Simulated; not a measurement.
# States layer by layer in Ir(311)

The density of states of Ir(311), projected onto the atoms of each layer (PBE, 22 × 14 k-points in the plane). Symbols along the top name the layers, the dashed line is the Fermi level. The brightest or darkest 1 % of values share one colour.

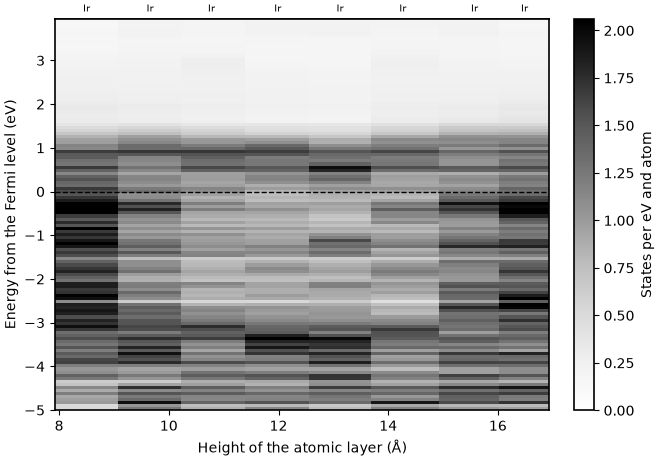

Within 1 eV of the Fermi level the lowest layer holds 1.65 states per eV and atom, the topmost 1.46 and the middle one 1.10. Spin–orbit coupling is left out.

Unless a measurement is named, the values are calculated.

Cost of the run (SCF and DOS, PBE, Ir, 8 atoms, k-mesh 22×14×1, cutoff 420 eV): 2.9 min of wall time on 4 threads of Arm Neoverse V2, shared host.
